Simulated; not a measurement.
# Cd3O4: a trial structure relaxed, part 2 of 4

Where does Cd3O4 go from the start given, V3S4 type (C2/m, No. 12)?

DFT PBE, scalar-relativistic, plane waves, PAW. Earlier steps stand in the parts before.

## (3) Rough relaxation on the coarse mesh

The input, input.yaml:

```yaml
crystal:
  lattice:
    - [5.9600955372, -1.5525862015, 0.0]
    - [5.9600955372, 1.5525862015, 0.0]
    - [-2.4037080912, 0.0, 5.0034621221]
  atoms:
    - { symbol: Cd, position: [0.744, 0.744, 0.697] }
    - { symbol: Cd, position: [0.256, 0.256, 0.303] }
    - { symbol: Cd, position: [0.0, 0.0, 0.0] }
    - { symbol: O, position: [0.113, 0.113, 0.453] }
    - { symbol: O, position: [0.887, 0.887, 0.547] }
    - { symbol: O, position: [0.64, 0.64, 0.972] }
    - { symbol: O, position: [0.36, 0.36, 0.028] }
basis:
  ecutwfc: 420
kpoints:
  mp_grid: { grid: [6, 6, 4] }
hamiltonian:
  xc: pbe
scf:
  occupations: { method: gaussian, width: 0.1 }
  lower_state_search: "off"
output:
  forces: true
  stress: true
  eigenvalues: true
relax:
  adjacent_minimum: "off"
  f_tol: 0.04
  max_steps: 70
  cell: { stress_tol: 0.4 }
```

Started as:

```
> dft run input.yaml --threads 1 --pin off --max-ram 2560MiB --backend cpu --events-out ev --progress --plain --runs-dir out
```

Standard output:

```text
Warning: RAYON_NUM_THREADS=1 ignored (pool sized by the plan → 1); use --threads N
Engine: dft, x86_64-unknown-linux-gnu
Pseudopotentials: kind: paw
Pseudopotential: Cd, paw, valence charge 20, recommended cutoff 420 eV (normal), Cd.paw
Pseudopotential: O, paw, valence charge 6, recommended cutoff 420 eV (normal), O.paw
Functional definition: PBE
  parameter kappa = 0.804
  parameter beta = 0.06672455060314922
  exchange = pbe_x(kappa = kappa, mu = beta*pi^2/3)
  correlation = pbe_c(beta = beta)
Crystal: 7 atoms, lattice volume = 92.600 Å³
Basis set: ecut = 420 eV, 1817 PW (Γ), exchange–correlation on 90×90×80 points (8 copies of the dense FFT grid, shifted against one another)
Bands: 51, of which v1, the nominal top of the filled ones, is band 42 counted from 1 (41 counted from 0)
Symmetry: 4 space group operations
Space group: C2/m (ITA 12), of the structure as read, at distance tolerance 4.5e-5 Å
k-points: 47 of 144
Non-local potential: Cd, projectors of the file, l = 0: 3, l = 1: 2, l = 2: 2, l = 3: 1
Non-local potential: O, projectors of the file, l = 0: 2, l = 1: 2, l = 2: 1
PAW form: soft (Blöchl's): semilocal exchange-correlation on the pseudo side does not see the compensation charge
PAW one-centre angular grid: Cd, 590 points (default); XC on 64 Gauss nodes
PAW one-centre angular grid: O, 110 points (default); XC on 64 Gauss nodes
Initial density: superposition of atomic densities (neutral atoms: chi_scale 0, normalization atom), corrected by the library's trained network
Initial wavefunctions: pseudopotential atomic-orbital guess
Functional: x = pbe(κ = 0.804, μ = 0.2195149727645171), c = pbe(β = 0.06672455060314922)
SCF iter   1: F=—  HF=-27025.473836 eV  |F-HF|=—  |Δ(HF+E_count)|=         —  Δρ=8.07e-3  dr2=3.95e-2  ethr=1.77e-3  ⟨swp⟩=5.2  Hψ=8160  notcnv=0  defer=78
preconditioner: auto → LDOS  [metal: Δε(μ)=0.003 eV  Ē_g=13.746 eV  σ=0.100 eV  W_gap=0.02  n_scr=38 (ndim 8)  ℏωp=29.9 eV  f_vac=0.096  D(μ)=12.60/eV (n_scr^D=182)  β→1.0]
SCF iter   2: F=—  HF=-27025.471426 eV  |F-HF|=—  |Δ(HF+E_count)|=   2.41e-3  Δρ=5.11e-3  dr2=2.30e-2  ethr=4.70e-5  ⟨swp⟩=2.5  Hψ=4030  notcnv=0  defer=113
SCF iter   3: F=—  HF=-27025.469842 eV  |F-HF|=—  |Δ(HF+E_count)|=   1.58e-3  Δρ=2.68e-3  dr2=1.02e-2  ethr=2.74e-5  ⟨swp⟩=1.0  Hψ=2256  notcnv=0  defer=113
SCF iter   4: F=—  HF=-27025.469407 eV  |F-HF|=—  |Δ(HF+E_count)|=   4.34e-4  Δρ=1.40e-3  dr2=2.91e-3  ethr=1.22e-5  ⟨swp⟩=1.0  Hψ=2256  notcnv=0  defer=113
SCF iter   5: F=—  HF=-27025.469092 eV  |F-HF|=—  |Δ(HF+E_count)|=   3.15e-4  Δρ=3.04e-4  dr2=1.18e-4  ethr=3.46e-6  ⟨swp⟩=2.5  Hψ=3477  notcnv=0  defer=113
SCF iter   6: F=—  HF=-27025.469075 eV  |F-HF|=—  |Δ(HF+E_count)|=   1.72e-5  Δρ=1.20e-4  dr2=1.59e-5  ethr=1.41e-7  ⟨swp⟩=2.4  Hψ=3442  notcnv=0  defer=113
SCF iter   7: F=—  HF=-27025.469124 eV  |F-HF|=—  |Δ(HF+E_count)|=   4.93e-5  Δρ=5.54e-5  dr2=3.88e-6  ethr=1.89e-8  ⟨swp⟩=2.4  Hψ=3553  notcnv=0  defer=113
SCF iter   8: F=—  HF=-27025.469124 eV  |F-HF|=—  |Δ(HF+E_count)|=   4.93e-7  Δρ=3.36e-5  dr2=1.30e-6  ethr=4.62e-9  ⟨swp⟩=2.2  Hψ=2925  notcnv=0  defer=113
SCF iter   9: F=—  HF=-27025.469124 eV  |F-HF|=—  |Δ(HF+E_count)|=   2.14e-7  Δρ=1.38e-5  dr2=3.23e-7  ethr=1.55e-9  ⟨swp⟩=2.4  Hψ=3245  notcnv=0  defer=113
SCF iter  10: F=-27025.469124 eV  HF=-27025.469124 eV  |F-HF|=2.05e-8  |Δ(HF+E_count)|=   5.45e-8  Δρ=5.81e-6  dr2=2.87e-8  ethr=1.19e-10  ⟨swp⟩=9.7  Hψ=9681  notcnv=0
SCF 1 converged in 10 iterations: F = -27025.469124 eV  dr2 = 2.87e-8
relax step   1: F+E_penalty+E_count = -27025.46912352 eV  Δ(F+E_penalty+E_count) = +0.000e0 eV  max|allowed force component| = 2.890e0 eV/Å  Δτ_max = 0.0000 Å  P = +10.412 GPa  Ω = 92.600 Å³  (10 SCF iters, dr2 threshold 1.00e-7 eV, accepted)
Crystal: 7 atoms, lattice volume = 99.613 Å³
Basis set: ecut = 420 eV, 1957 PW (Γ), exchange–correlation on 90×90×80 points (8 copies of the dense FFT grid, shifted against one another)
Initial density: handed on by an earlier stage of this run
Initial wavefunctions: those handed on with the density
iter 1 solved again at ethr=1.60e-3 eV; its pass at ethr=3.10e-3 eV (dr2=1.35e0 eV) is discarded
SCF iter   1: F=—  HF=-27027.120993 eV  |F-HF|=—  |Δ(HF+E_count)|=         —  Δρ=3.19e-2  dr2=1.35e0  ethr=1.60e-3  ⟨swp⟩=1.8  Hψ=11517  notcnv=0
preconditioner: auto → LDOS  [metal: Δε(μ)=0.012 eV  Ē_g=13.420 eV  σ=0.100 eV  W_gap=0.07  n_scr=38 (ndim 8)  ℏωp=28.8 eV  f_vac=0.121  D(μ)=11.74/eV (n_scr^D=176)  β→1.0]
SCF iter   2: F=—  HF=-27027.057635 eV  |F-HF|=—  |Δ(HF+E_count)|=   6.34e-2  Δρ=2.64e-2  dr2=8.13e-1  ethr=1.60e-3  ⟨swp⟩=3.4  Hψ=4872  notcnv=0  defer=7
SCF iter   3: F=—  HF=-27026.841897 eV  |F-HF|=—  |Δ(HF+E_count)|=   2.16e-1  Δρ=1.08e-2  dr2=1.93e-1  ethr=9.67e-4  ⟨swp⟩=2.7  Hψ=4165  notcnv=0  defer=51
SCF iter   4: F=—  HF=-27026.829526 eV  |F-HF|=—  |Δ(HF+E_count)|=   1.24e-2  Δρ=5.20e-3  dr2=3.86e-2  ethr=2.30e-4  ⟨swp⟩=1.0  Hψ=2458  notcnv=0  defer=51
SCF iter   5: F=—  HF=-27026.826116 eV  |F-HF|=—  |Δ(HF+E_count)|=   3.41e-3  Δρ=1.31e-3  dr2=2.31e-3  ethr=4.60e-5  ⟨swp⟩=1.0  Hψ=2348  notcnv=0  defer=51
SCF iter   6: F=—  HF=-27026.825843 eV  |F-HF|=—  |Δ(HF+E_count)|=   2.73e-4  Δρ=3.51e-4  dr2=1.73e-4  ethr=2.75e-6  ⟨swp⟩=2.0  Hψ=3485  notcnv=0  defer=52
SCF iter   7: F=—  HF=-27026.825859 eV  |F-HF|=—  |Δ(HF+E_count)|=   1.56e-5  Δρ=2.49e-4  dr2=9.02e-5  ethr=2.06e-7  ⟨swp⟩=2.3  Hψ=3510  notcnv=0  defer=52
SCF iter   8: F=—  HF=-27026.825843 eV  |F-HF|=—  |Δ(HF+E_count)|=   1.56e-5  Δρ=1.51e-4  dr2=2.72e-5  ethr=1.07e-7  ⟨swp⟩=2.0  Hψ=3456  notcnv=0  defer=52
SCF iter   9: F=—  HF=-27026.825837 eV  |F-HF|=—  |Δ(HF+E_count)|=   6.26e-6  Δρ=6.89e-5  dr2=5.51e-6  ethr=3.24e-8  ⟨swp⟩=2.4  Hψ=3263  notcnv=0  defer=52
SCF iter  10: F=-27026.825835 eV  HF=-27026.825836 eV  |F-HF|=3.56e-7  |Δ(HF+E_count)|=   9.72e-7  Δρ=2.60e-5  dr2=5.27e-7  ethr=8.33e-10  ⟨swp⟩=7.5  Hψ=10342  notcnv=0
SCF 2 converged in 10 iterations: F = -27026.825835 eV  dr2 = 5.27e-7
relax step   2: F+E_penalty+E_count = -27026.82583536 eV  Δ(F+E_penalty+E_count) = -1.357e0 eV  max|allowed force component| = 1.271e0 eV/Å  Δτ_max = 0.1900 Å  P = +0.304 GPa  Ω = 99.613 Å³  energy of the carried Pulay correction = -2.356e-2 eV  (10 SCF iters, dr2 threshold 7.00e-7 eV, accepted)
Crystal: 7 atoms, lattice volume = 100.405 Å³
Basis set: ecut = 420 eV, 1955 PW (Γ), exchange–correlation on 90×90×80 points (8 copies of the dense FFT grid, shifted against one another)
iter 1 solved again at ethr=7.69e-4 eV; its pass at ethr=3.10e-3 eV (dr2=6.46e-1 eV) is discarded
SCF iter   1: F=—  HF=-27027.476831 eV  |F-HF|=—  |Δ(HF+E_count)|=         —  Δρ=2.99e-2  dr2=6.58e-1  ethr=7.69e-4  ⟨swp⟩=1.9  Hψ=10318  notcnv=0
preconditioner: auto → LDOS  [metal: Δε(μ)=0.003 eV  Ē_g=13.326 eV  σ=0.100 eV  W_gap=0.01  n_scr=38 (ndim 8)  ℏωp=28.7 eV  f_vac=0.120  D(μ)=10.60/eV (n_scr^D=142)  β→1.0]
SCF iter   2: F=—  HF=-27027.429996 eV  |F-HF|=—  |Δ(HF+E_count)|=   4.68e-2  Δρ=1.89e-2  dr2=4.41e-1  ethr=7.69e-4  ⟨swp⟩=3.3  Hψ=5755  notcnv=0  defer=2
SCF iter   3: F=—  HF=-27027.277398 eV  |F-HF|=—  |Δ(HF+E_count)|=   1.53e-1  Δρ=3.29e-3  dr2=1.34e-2  ethr=5.25e-4  ⟨swp⟩=2.2  Hψ=4055  notcnv=0  defer=4
SCF iter   4: F=—  HF=-27027.276583 eV  |F-HF|=—  |Δ(HF+E_count)|=   8.15e-4  Δρ=1.81e-3  dr2=5.70e-3  ethr=1.60e-5  ⟨swp⟩=1.0  Hψ=2425  notcnv=0  defer=4
SCF iter   5: F=—  HF=-27027.275904 eV  |F-HF|=—  |Δ(HF+E_count)|=   6.79e-4  Δρ=9.79e-4  dr2=1.36e-3  ethr=6.79e-6  ⟨swp⟩=1.0  Hψ=2390  notcnv=0  defer=4
SCF iter   6: F=—  HF=-27027.275662 eV  |F-HF|=—  |Δ(HF+E_count)|=   2.42e-4  Δρ=2.62e-4  dr2=7.81e-5  ethr=1.61e-6  ⟨swp⟩=2.3  Hψ=3429  notcnv=0  defer=4
SCF iter   7: F=—  HF=-27027.275655 eV  |F-HF|=—  |Δ(HF+E_count)|=   6.67e-6  Δρ=9.75e-5  dr2=9.55e-6  ethr=9.30e-8  ⟨swp⟩=2.1  Hψ=3582  notcnv=0  defer=4
SCF iter   8: F=—  HF=-27027.275656 eV  |F-HF|=—  |Δ(HF+E_count)|=   1.44e-6  Δρ=5.51e-5  dr2=3.64e-6  ethr=1.14e-8  ⟨swp⟩=2.8  Hψ=3979  notcnv=0  defer=4
SCF iter   9: F=—  HF=-27027.275656 eV  |F-HF|=—  |Δ(HF+E_count)|=   5.49e-7  Δρ=3.51e-5  dr2=1.28e-6  ethr=4.34e-9  ⟨swp⟩=2.2  Hψ=4023  notcnv=0  defer=4
SCF iter  10: F=-27027.275655 eV  HF=-27027.275656 eV  |F-HF|=1.80e-7  |Δ(HF+E_count)|=   3.01e-7  Δρ=1.50e-5  dr2=2.35e-7  ethr=8.33e-10  ⟨swp⟩=5.6  Hψ=8263  notcnv=0
SCF 3 converged in 10 iterations: F = -27027.275655 eV  dr2 = 2.35e-7
relax step   3: F+E_penalty+E_count = -27027.27565545 eV  Δ(F+E_penalty+E_count) = -4.498e-1 eV  max|allowed force component| = 4.362e-1 eV/Å  Δτ_max = 0.2000 Å  P = +0.013 GPa  Ω = 100.405 Å³  energy of the carried Pulay correction = -2.612e-2 eV  (10 SCF iters, dr2 threshold 7.00e-7 eV, accepted)
[... 13 lines left out ...]
relax step   4: F+E_penalty+E_count = -27027.31475164 eV  Δ(F+E_penalty+E_count) = -3.910e-2 eV  max|allowed force component| = 7.892e-2 eV/Å  Δτ_max = 0.0966 Å  P = -0.922 GPa  Ω = 100.701 Å³  energy of the carried Pulay correction = -2.706e-2 eV  (9 SCF iters, dr2 threshold 7.00e-7 eV, accepted)
[... 12 lines left out ...]
relax step   5: F+E_penalty+E_count = -27027.32626204 eV  Δ(F+E_penalty+E_count) = -1.151e-2 eV  max|allowed force component| = 4.469e-2 eV/Å  Δτ_max = 0.0207 Å  P = +0.252 GPa  Ω = 99.369 Å³  energy of the carried Pulay correction = -2.277e-2 eV  (7 SCF iters, dr2 threshold 7.00e-7 eV, accepted)
[... 11 lines left out ...]
relax step   6: F+E_penalty+E_count = -27027.32718049 eV  Δ(F+E_penalty+E_count) = -9.184e-4 eV  max|allowed force component| = 1.783e-2 eV/Å  Δτ_max = 0.0230 Å  P = -0.097 GPa  Ω = 99.454 Å³  energy of the carried Pulay correction = -2.305e-2 eV  (7 SCF iters, dr2 threshold 5.66e-7 eV, accepted)
[... 11 lines left out ...]
relax step   7: F+E_penalty+E_count = -27027.37802437 eV  Δ(F+E_penalty+E_count) = -5.084e-2 eV  max|allowed force component| = 1.792e-2 eV/Å  Δτ_max = 0.0000 Å  P = +0.616 GPa  Ω = 99.454 Å³  stress off target by 1.20e0 GPa  SCF on the basis re-selected at this cell (its energy is not comparable with the rows above)  (7 SCF iters)
[... 12 lines left out ...]
relax step   8: F+E_penalty+E_count = -27027.37912941 eV  Δ(F+E_penalty+E_count) = -1.105e-3 eV  max|allowed force component| = 9.301e-3 eV/Å  Δτ_max = 0.0131 Å  P = +0.016 GPa  Ω = 100.182 Å³  energy of the carried Pulay correction = -2.478e-3 eV  (6 SCF iters, dr2 threshold 7.00e-7 eV, accepted)
iter 1 solved again at ethr=1.00e-7 eV; its pass at ethr=3.10e-3 eV (dr2=8.42e-5 eV) is discarded
SCF iter   1: F=—  HF=-27027.381618 eV  |F-HF|=—  |Δ(HF+E_count)|=         —  Δρ=9.65e-5  dr2=1.47e-6  ethr=1.00e-7  ⟨swp⟩=3.0  Hψ=14045  notcnv=0
preconditioner: auto → LDOS  [metal: Δε(μ)=0.004 eV  Ē_g=13.277 eV  σ=0.100 eV  W_gap=0.02  n_scr=38 (ndim 8)  ℏωp=28.7 eV  f_vac=0.113  D(μ)=9.67/eV (n_scr^D=118)  β→1.0]
SCF iter   2: F=—  HF=-27027.381754 eV  |F-HF|=—  |Δ(HF+E_count)|=   1.37e-4  Δρ=1.84e-5  dr2=1.73e-7  ethr=1.75e-9  ⟨swp⟩=2.0  Hψ=3824  notcnv=0
SCF iter   3: F=—  HF=-27027.381754 eV  |F-HF|=—  |Δ(HF+E_count)|=   2.90e-8  Δρ=6.22e-6  dr2=6.08e-8  ethr=2.06e-10  ⟨swp⟩=2.4  Hψ=3759  notcnv=0
SCF iter   4: F=—  HF=-27027.381754 eV  |F-HF|=—  |Δ(HF+E_count)|=   5.19e-9  Δρ=4.49e-6  dr2=2.55e-8  ethr=7.23e-11  ⟨swp⟩=1.0  Hψ=2397  notcnv=0
SCF iter   5: F=—  HF=-27027.381754 eV  |F-HF|=—  |Δ(HF+E_count)|=   1.88e-9  Δρ=2.06e-6  dr2=7.68e-9  ethr=3.04e-11  ⟨swp⟩=2.3  Hψ=3557  notcnv=0
SCF iter   6: F=-27027.381754 eV  HF=-27027.381754 eV  |F-HF|=1.53e-10  |Δ(HF+E_count)|=   1.10e-9  Δρ=4.98e-7  dr2=2.26e-10  ethr=5.33e-12  ⟨swp⟩=4.2  Hψ=6906  notcnv=0
SCF 9 converged in 6 iterations: F = -27027.381754 eV  dr2 = 2.26e-10
relax step   9: F+E_penalty+E_count = -27027.38175443 eV  Δ(F+E_penalty+E_count) = -2.625e-3 eV  max|allowed force component| = 9.510e-3 eV/Å  Δτ_max = 0.0000 Å  P = +0.024 GPa  Ω = 100.182 Å³  stress off target by 1.37e-1 GPa  SCF on the basis re-selected at this cell (its energy is not comparable with the rows above)  (6 SCF iters)
basis re-selected at this cell: Δ(F+E_penalty+E_count) = -2.625e-3 eV, ΔP = +0.008 GPa vs the last step (what re-selecting the basis moved, of the pressure what is left beyond the Pulay correction that the steps carried, after the strain that the cell walked since its last selection, with what the two solves' SCF thresholds leave and, on support functions, any second-order correction that the steps lacked; it is no measure of the basis error at this ecutwfc). This SCF's stress stands 1.37e-1 GPa from its target on what of the cell is left free (relax.cell.stress_tol is 4.00e-1 GPa) and its largest allowed force component is 9.51e-3 eV/Å (relax.f_tol is 4.00e-2 eV/Å): within both
SCF converged after 6 iterations
Free energy (F): -27027.381754 eV
Harris-Foulkes:  -27027.381754 eV  (|F-HF|=1.53e-10)
Internal energy: -27027.333394 eV  (E = F + TS)
E sigma→0 (E₀):  -27027.357574 eV
Entropy (-TS):   -0.048361 eV (-6.909 meV/atom)
Fermi energy:    8.893822 eV
--- Per-component energies (eV) ---
  E_band       = -1318.557407
  E_kinetic    = 2202.979234
  E_local      = -11228.433972  (includes V_loc(G=0)·N_el)
  E_nonlocal   = 298.455111
  E_hartree    = 5103.594964
  E_xc         = -820.898041
  E_vxc        = -1035.571391  (∫ρ·V_xc dr)
  E_paw        = -12881.713422  (= ΣΔE_a)
  E_vpaw       = -1763.185883  (= ΣTr[D̂ρ^β])
  E_aug_tail   = 0.009386  (compensation charges beyond the density's cutoff)
  E_ewald      = -9701.326654
  E_smearing   = -0.048361  (= −TS)
  E_closure    = -0.000000  (closes the sum)
  Σ components = -27027.381754   (vs F -27027.381754, Δ=0.00e0)
--- Forces (eV/Å), atoms counted from 1 ---
  atom   1  Cd    -0.00358115     0.00000000     0.00436491
  atom   2  Cd     0.00358115     0.00000000    -0.00436491
  atom   3  Cd     0.00000000     0.00000000     0.00000000
  atom   4  O     -0.00166502     0.00000000    -0.00950950
  atom   5  O      0.00166502     0.00000000     0.00950950
  atom   6  O     -0.00160946     0.00000000    -0.00138807
  atom   7  O      0.00160946     0.00000000     0.00138807
  max |Σ_I F_I| component: 1.73e-18 eV/Å
--- Stress (GPa, compression-positive) ---
       -0.013709       0.000000       0.050684
        0.000000       0.137041       0.000000
        0.050684       0.000000      -0.050333
  P = ⅓ Tr σ = 0.0243 GPa (0.243 kbar)
--- Band table (eV; the first three rows and the last of 47) ---
  k-point 0: bands = ["-91.5537", "-91.2761", "-91.2758", "-52.6542", "-52.6213", "-52.6048", "-52.3802", "-52.3798", "-52.3700", "-52.3681", "-52.3262", "-52.3192", "-8.1816", "-7.4382", "-7.3909", "-7.2976", "1.6321", "2.0027", "2.0203", "2.1262", "2.1854", "2.3418", "2.3643", "2.3816", "2.5920", "2.7038", "2.7435", "2.8073", "2.8814", "2.9617", "3.0120", "5.2059", "5.2228", "6.2726", "7.6570", "7.7329", "7.9347", "8.2548", "8.3059", "8.3443", "8.5073", "8.9724", "9.1046", "10.4065", "14.8518", "15.5556", "15.8188", "17.9317", "18.6098", "18.7605", "22.0760"]
  k-point 1: bands = ["-91.5537", "-91.2761", "-91.2758", "-52.6542", "-52.6213", "-52.6049", "-52.3804", "-52.3796", "-52.3697", "-52.3683", "-52.3253", "-52.3201", "-8.0657", "-7.5208", "-7.4887", "-7.2496", "1.6141", "1.9693", "1.9890", "2.0753", "2.1432", "2.2767", "2.4271", "2.5100", "2.6120", "2.6939", "2.7478", "2.8381", "2.9094", "2.9554", "2.9673", "5.2988", "5.7273", "6.4629", "7.0550", "7.5507", "7.6820", "7.9784", "8.1278", "8.4194", "8.6611", "8.7614", "9.0118", "11.5685", "14.9503", "15.1457", "15.8066", "18.0546", "18.7483", "19.7517", "21.3290"]
  k-point 2: bands = ["-91.5537", "-91.2760", "-91.2759", "-52.6542", "-52.6213", "-52.6049", "-52.3806", "-52.3795", "-52.3692", "-52.3688", "-52.3236", "-52.3217", "-7.7980", "-7.7795", "-7.5366", "-7.2276", "1.5620", "1.9220", "1.9331", "2.0905", "2.1051", "2.4051", "2.4415", "2.5112", "2.6221", "2.7057", "2.7404", "2.8271", "2.8854", "2.9773", "3.0205", "5.6255", "5.9374", "6.6914", "6.7211", "7.2334", "7.5481", "7.9149", "7.9676", "8.0596", "8.6543", "8.7737", "9.0368", "13.2337", "13.6332", "15.3054", "15.9203", "18.4239", "19.3966", "20.1587", "20.2551"]
  k-point 46: bands = ["-91.5537", "-91.2760", "-91.2759", "-52.6542", "-52.6213", "-52.6049", "-52.3803", "-52.3797", "-52.3692", "-52.3688", "-52.3236", "-52.3217", "-7.9696", "-7.5896", "-7.4717", "-7.3048", "1.6370", "1.9370", "2.0645", "2.1567", "2.1967", "2.2233", "2.3117", "2.4418", "2.4719", "2.7216", "2.7518", "2.8183", "2.8871", "2.9615", "3.0625", "5.6091", "5.6362", "6.7900", "6.9377", "7.5258", "7.6069", "7.7494", "8.1087", "8.1925", "8.5868", "8.7807", "8.8956", "13.2211", "13.3422", "15.7511", "15.9226", "18.4695", "19.1606", "19.2596", "19.9700"]
--- Relaxed structure (7 steps of the walk, 7 accepted, 2 SCFs on fresh bases) ---
  F+E_penalty+E_count = -27027.38175443 eV   max|allowed force component| = 9.510e-3 eV/Å   (the final SCF, on the basis selected at the relaxed cell)
  cell:  # Å, volume = 100.1819 Å³
    - [5.932789970993476, -1.6770518562434096, -0.20427546979555822]
    - [5.932789970993476, 1.6770518562434096, -0.20427546979555822]
    - [-2.5641837008947017, 0.0, 5.122761375639958]
  atoms:
    - { symbol: Cd, position: [0.7061231906975856, 0.7061231906975856, 0.7022095158859137] }
    - { symbol: Cd, position: [0.2938768093024148, 0.2938768093024148, 0.2977904841140862] }
    - { symbol: Cd, position: [-1.663178973414112e-19, -1.663178973414112e-19, -4.513898307157584e-36] }
    - { symbol: O, position: [0.1269055407779096, 0.1269055407779096, 0.42023555093224385] }
    - { symbol: O, position: [0.8730944592220904, 0.8730944592220904, 0.5797644490677561] }
    - { symbol: O, position: [0.6437839046614542, 0.6437839046614542, 1.0100550462387718] }
    - { symbol: O, position: [0.35621609533854603, 0.35621609533854603, -0.010055046238772083] }
```

Wall time 5.3 min (1 thread of an x86-64 CPU, shared host); peak memory 0.53 GiB.

Step by step:

| step | E - E(step 1) (eV/cell) | largest force component (eV/Å) | pressure (GPa) | volume (Å³) |
| --- | --- | --- | --- | --- |
| 1 | 0.0000 | 2.8901 | 10.41 | 92.60 |
| 2 | -1.3567 | 1.2705 | 0.30 | 99.61 |
| 3 | -1.8065 | 0.4362 | 0.01 | 100.41 |
| 4 | -1.8456 | 0.0789 | -0.92 | 100.70 |
| 5 | -1.8571 | 0.0447 | 0.25 | 99.37 |
| 6 | -1.8581 | 0.0178 | -0.10 | 99.45 |
| 7 | -1.9089 | 0.0179 | 0.62 | 99.45 |
| 8 | -1.9100 | 0.0093 | 0.02 | 100.18 |
| 9 | -1.9126 | 0.0095 | 0.02 | 100.18 |

Step 1 is the start. Steps 7, 9 each repeat the geometry before them on a plane-wave basis chosen anew, so the energy can jump there without any move.

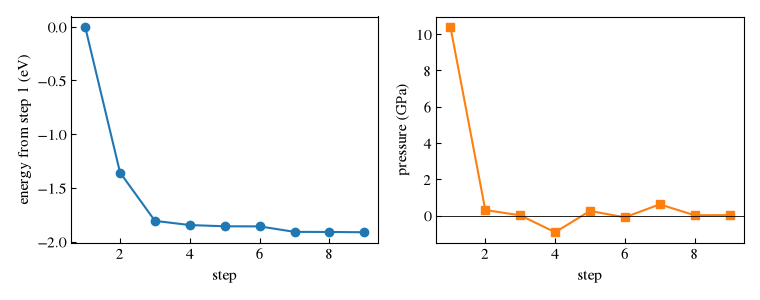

Energy and pressure along the relaxation.

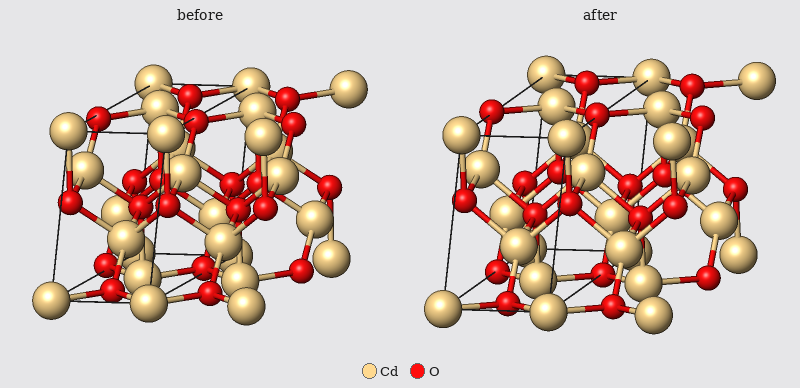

Before and after, at one scale.

Lengths and angles in the start's conventional setting:

|  | before | after | change |
| --- | --- | --- | --- |
| a (Å) | 11.920 | 11.873 | -0.4 % |
| b (Å) | 3.105 | 3.354 | +8.0 % |
| c (Å) | 5.551 | 5.729 | +3.2 % |
| β (°) | 115.66 | 118.56 | +2.5 % |
| volume (Å³/atom) | 13.23 | 14.31 | +8.2 % |
| shortest distance (Å) | 2.197 | 2.144 | -2.4 % |
| space group (0.01 Å) | C2/m | C2/m | same |

Forces and stress were held to the start's 4 operations: a distortion of lower symmetry was not tested.

[end of part 2 of 4]
